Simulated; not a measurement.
## Electronic structure of CO···CH6Si (SMILES [C-]#[O+].C[SiH3]) in real space

```
atom    x (Å)    y (Å)    z (Å)
   C  -0.3035   0.1465  -3.4403
   O  -0.1225  -0.7197  -2.7477
   C   0.2517  -0.8740   0.9794
  Si  -0.1239   0.9160   0.5903
   H   1.2217  -0.9677   1.4724
   H   0.2744  -1.4720   0.0660
   H  -0.5080  -1.2936   1.6426
   H  -0.1565   1.7323   1.8341
   H  -1.4448   1.0439  -0.0836
   H   0.9113   1.4883  -0.3132
```

Geometry: PBE0-D4/def2-TZVP.

Computed with an electronic-structure code, RKS PBE0-D4/def2-TZVPPD.

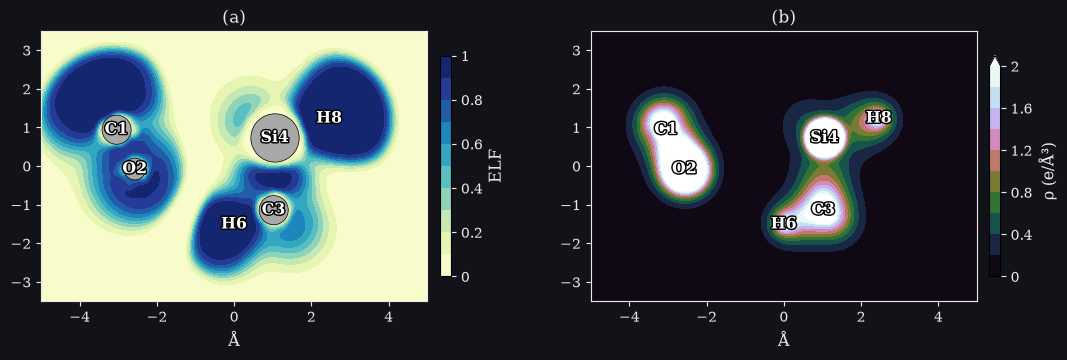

Figure 1. (a) ELF; (b) electron density on the plane of atoms C3, Si4 and H8. Grey discs cover the atomic cores in the ELF map.

What do the fields say about this system?

Answer.
- The section cuts through C, O, Si and H sites.
- Si4···O2 (3.72 Å): the density falls to about 0.02 e/Å³ on the way; the ELF dips to about 0 between them; a non-bonded, intermolecular contact.
- C–O (1.12 Å): the density is about 4.3 e/Å³ at the midpoint; the ELF peaks at about 0.85 between the atoms: a short, multiple covalent bond.
- C–Si (1.87 Å): ρ is about 0.97 e/Å³ halfway; the ELF peaks at about 0.95 between the atoms (a shared electron pair).
- C–H (1.09 Å): ρ is about 2 e/Å³ halfway; the ELF climbs to about 1 towards the hydrogen, as it does in any bond to H: a covalent bond by its length.
- Si–H (1.49 Å): the density is about 0.81 e/Å³ at the midpoint; the ELF climbs to about 1 towards the hydrogen.
- The ELF also peaks beside O2 and C1, away from the bonds: lone-pair regions.

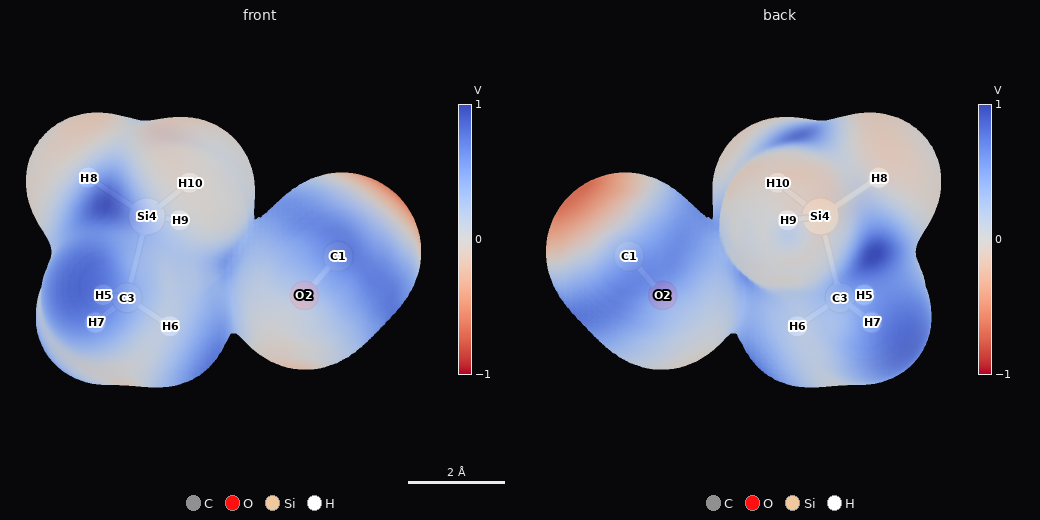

Figure 2. The electrostatic potential painted on the density surface at 0.002 e/bohr³, seen from the front and from behind; red is negative and blue positive.

Where is the surface potential most negative and most positive?

Answer. The most negative region (about −0.6 V) lies over C1, the most positive (about +0.9 V) over Si4.

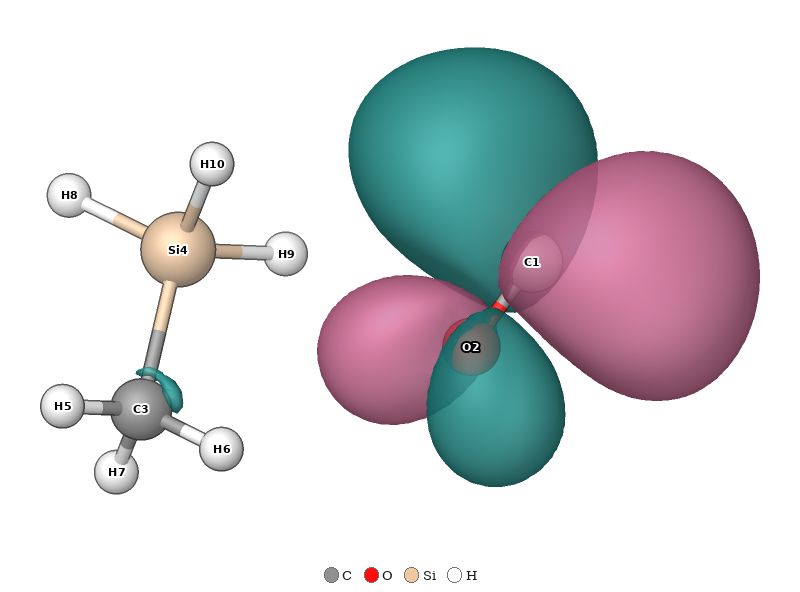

Figure 3. One frontier orbital at ±0.06 Å⁻³ᐟ² (teal and pink are the two phases), seen at a tilt.

Which orbital is it: HOMO or LUMO?

Answer. The LUMO, at −0.75 eV. Its weight (Hirshfeld) is mainly on C1 (about 70 %) and O2 (about 25 %); π-antibonding (π*) across C1–O2.

Cost: the PBE0-D4/def2-TZVPPD run behind this (10 atoms in its input) needed 2.6 s of wall time on 4 threads of Intel Xeon Platinum 8259CL. Command: `dft run in.yaml --threads 4 --pin off --events-out ev --progress --plain --max-ram 9574MiB`. The host was shared with other jobs. The program was a development build.
